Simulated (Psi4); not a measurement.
# BCl2F (SMILES FB(Cl)Cl) at MP2/6-311G(d,p) (density fitting, density fitting for correlation, sweep point 6)

What is the vertical ionisation energy of BCl2F at MP2/6-311G** (density fitting, density fitting for correlation, sweep point 6)? The job is set up through a Python script.

Program for the calculation: Psi4 1.11.

**1. The molecule**

BCl2F: 4 atoms, total charge 0, spin state singlet. As SMILES, `FB(Cl)Cl`. The coordinates come from a GFN2-xTB relaxation.

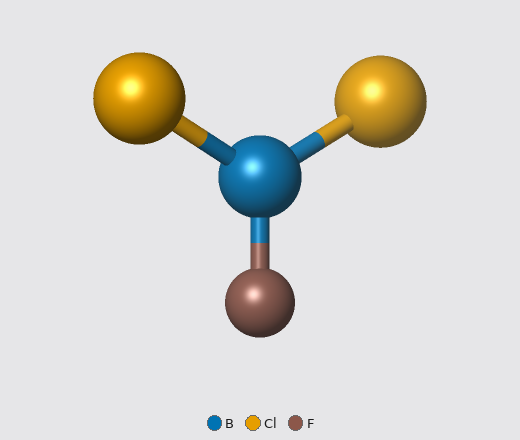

Viewed from a chosen angle; boron blue, chlorine amber, fluorine brown.

**2. A single-point energy at MP2/6-311G(d,p) (density fitting, density fitting for correlation, sweep point 6)**

run.py

```python
import psi4

psi4.set_memory('1600 MB')
psi4.set_num_threads(1)
psi4.core.set_output_file('psi4.out', False)

molecule = psi4.geometry("""
0 1
B     -0.037880    -0.063210    -0.000480
Cl     1.671570    -0.146640     0.013750
Cl    -0.914230     1.407130    -0.016990
F     -0.719460    -1.197280     0.003720
symmetry c1
""")

psi4.set_options(dict(puream=True, scf_type='df', num_frozen_docc=12))

e_tot = psi4.energy('mp2/6-311G**', molecule=molecule)
print(f'total energy {e_tot:.8f} hartree = {e_tot * 27.211386:.5f} eV')
```

Run with:

```
python run.py
```

psi4.out:

```text
[...]
  Running in c1 symmetry.
[...]
  Nuclear repulsion =  183.247378343285163
[...]
  Multiplicity = 1
[...]
  Nalpha       = 24
  Nbeta        = 24
[...]
    Number of basis functions: 88
[...]
   @DF-RHF iter   1: -1043.26383573459088   -3.12653e-01   3.97307e-03 DIIS/ADIIS
[...]
   @DF-RHF iter  11: -1043.31263780216796   -5.68434e-12   5.12683e-09 DIIS
[...]
    Orbital Energies [Eh]
    ---------------------
    Doubly Occupied:
       1A   -104.863929     2A   -104.863894     3A    -26.333633
       4A    -10.593137     5A    -10.593091     6A     -8.061219
       7A     -8.061177     8A     -8.058856     9A     -8.058816
      10A     -8.058493    11A     -8.058453    12A     -7.782278
      13A     -1.652667    14A     -1.172939    15A     -1.134280
      16A     -0.814189    17A     -0.733222    18A     -0.712743
      19A     -0.671824    20A     -0.573445    21A     -0.532335
      22A     -0.518008    23A     -0.491368    24A     -0.477443
[...]
  @DF-RHF Final Energy: -1043.31263780216796
   => Energetics <=
    Nuclear Repulsion Energy =            183.2473783432851633
    One-Electron Energy =               -1807.3771565630895566
    Two-Electron Energy =                 580.8171404176365513
    Total Energy =                      -1043.3126378021679557
[...]
 Multipole Moments:
 ------------------------------------------------------------------------------------
     Multipole            Electronic (a.u.)      Nuclear  (a.u.)        Total (a.u.)
 ------------------------------------------------------------------------------------
 L = 1.  Multiply by 2.5417464519 to convert [e a0] to [Debye]
 Dipole X            :         -0.4079866            0.4839588            0.0759723
 Dipole Y            :         -0.6802179            0.8055345            0.1253166
 Dipole Z            :          0.0003893           -0.0018725           -0.0014832
 Magnitude           :                                                    0.1465546
[...]
```

On the terminal:

```text
total energy -1043.87524002 hartree = -28405.29209 eV
```

It took 1.7 s on 1 thread of AMD EPYC 9R45 (Zen 5), shared host; peak memory 0.22 GiB.

**3. The doublet cation at the same level**

calc.py

```python
import psi4

psi4.set_memory('1600 MB')
psi4.set_num_threads(1)
psi4.core.set_output_file('run.log', False)

geom = psi4.geometry("""
1 2
B     -0.037880    -0.063210    -0.000480
Cl     1.671570    -0.146640     0.013750
Cl    -0.914230     1.407130    -0.016990
F     -0.719460    -1.197280     0.003720
symmetry c1
""")

psi4.set_options(dict(basis='6-311G**', reference='uhf', puream=True, scf_type='df', num_frozen_docc=12, maxiter=150))

energy_value, wavefunction = psi4.energy("mp2", molecule=geom, return_wfn=True)
print(f'mp2 energy: {energy_value:.10f} Eh')
for k, v in sorted(psi4.core.scalar_variables().items()):
    print(f'{k:45s} {v:18.10f}')
```

Run with:

```
python calc.py
```

run.log:

```text
[...]
  Running in c1 symmetry.
[...]
  Nuclear repulsion =  183.247378343285163
[...]
  Multiplicity = 2
[...]
  Nalpha       = 24
  Nbeta        = 23
[...]
    Number of basis functions: 88
[...]
   @DF-UHF iter   1: -1042.79444835152526    1.56734e-01   4.29185e-03 ADIIS/DIIS
[...]
   @DF-UHF iter  22: -1042.87116760440631   -1.57343e-10   9.34663e-09 DIIS
[...]
   @S^2 Observed:                7.816448549E-01
[...]
    Orbital Energies [Eh]
    ---------------------
    Alpha Occupied:
       1A   -105.182317     2A   -105.182132     3A    -26.551287
       4A    -10.907286     5A    -10.907097     6A     -8.385453
       7A     -8.385252     8A     -8.371432     9A     -8.371246
      10A     -8.369459    11A     -8.369275    12A     -8.032484
      13A     -1.865116    14A     -1.476506    15A     -1.441744
      16A     -1.034605    17A     -0.962053    18A     -0.951580
      19A     -0.923718    20A     -0.838159    21A     -0.824717
      22A     -0.805212    23A     -0.802953    24A     -0.775175
    Alpha Virtual:
      25A     -0.122296    26A     -0.047505    27A      0.040258
[...]
  @DF-UHF Final Energy: -1042.87116760440631
   => Energetics <=
    Nuclear Repulsion Energy =            183.2473783432851633
    One-Electron Energy =               -1794.0957870616405216
    Two-Electron Energy =                 567.9772411139491624
    Total Energy =                      -1042.8711676044063097
  UHF NO Occupations:
  HONO-2 :   22  A 1.9988669
  HONO-1 :   23  A 1.9866452
[...]
 Multipole Moments:
 ------------------------------------------------------------------------------------
     Multipole            Electronic (a.u.)      Nuclear  (a.u.)        Total (a.u.)
 ------------------------------------------------------------------------------------
 L = 1.  Multiply by 2.5417464519 to convert [e a0] to [Debye]
 Dipole X            :         -0.0819702            0.4839588            0.4019886
 Dipole Y            :         -0.1400128            0.8055345            0.6655217
 Dipole Z            :         -0.0012718           -0.0018725           -0.0031443
 Magnitude           :                                                    0.7775114
[...]
```

The script printed:

```text
mp2 energy: -1043.4309977318 Eh
CURRENT CORRELATION ENERGY                         -0.5598301274
CURRENT ENERGY                                  -1043.4309977318
CURRENT REFERENCE ENERGY                        -1042.8711676044
CUSTOM SCS-MP2 CORRELATION ENERGY                  -0.5376997013
CUSTOM SCS-MP2 TOTAL ENERGY                     -1043.4088673058
DD SOLVATION ENERGY                                 0.0000000000
HF KINETIC ENERGY                                1042.9563801595
HF POTENTIAL ENERGY                             -2085.8275477639
HF TOTAL ENERGY                                 -1042.8711676044
HF VIRIAL RATIO                                     1.9999182971
MP2 CORRELATION ENERGY                             -0.5598301274
MP2 DOUBLES ENERGY                                 -0.5598301274
MP2 OPPOSITE-SPIN CORRELATION ENERGY               -0.4051034525
MP2 SAME-SPIN CORRELATION ENERGY                   -0.1547266749
MP2 SINGLES ENERGY                                 -0.0000000000
MP2 TOTAL ENERGY                                -1043.4309977318
NUCLEAR REPULSION ENERGY                          183.2473783433
ONE-ELECTRON ENERGY                             -1794.0957870616
PCM POLARIZATION ENERGY                             0.0000000000
PE ENERGY                                           0.0000000000
SCF ITERATION ENERGY                            -1042.8711676044
SCF ITERATIONS                                     22.0000000000
SCF TOTAL ENERGY                                -1042.8711676044
SCS-MP2 CORRELATION ENERGY                         -0.5376997013
SCS-MP2 TOTAL ENERGY                            -1043.4088673058
TWO-ELECTRON ENERGY                               567.9772411139
```

Run time: 2.1 s. Hardware: 1 thread of AMD EPYC 9R45 (Zen 5), shared host; peak memory 0.22 GiB.

**4. Results**

At MP2/6-311G** (density fitting, density fitting for correlation, sweep point 6), 12 core orbitals frozen:

| quantity | value |
| --- | --- |
| singlet BCl2F: total energy | -1043.87524 Eh |
| singlet BCl2F: HOMO energy (Hartree–Fock orbitals) | -12.99 eV |
| singlet BCl2F: LUMO energy (Hartree–Fock orbitals) | 2.98 eV |
| singlet BCl2F: HOMO–LUMO gap (Hartree–Fock orbitals) | 15.97 eV |
| singlet BCl2F: correlation energy (12 core orbitals frozen) | -562.6 mEh |
| doublet cation: total energy | -1043.43100 Eh |
| doublet cation: HOMO energy (Hartree–Fock orbitals) (highest over α and β) | -18.03 eV |
| doublet cation: LUMO energy (Hartree–Fock orbitals) (lowest over α and β) | -11.05 eV |
| doublet cation: correlation energy (12 core orbitals frozen) | -559.8 mEh |
| doublet cation: ⟨S²⟩ of the reference determinant | 0.782 |
| vertical ionisation energy (to the doublet cation) | 12.088 eV |

Removing an electron at fixed nuclei costs 12.09 eV (1166 kJ/mol).
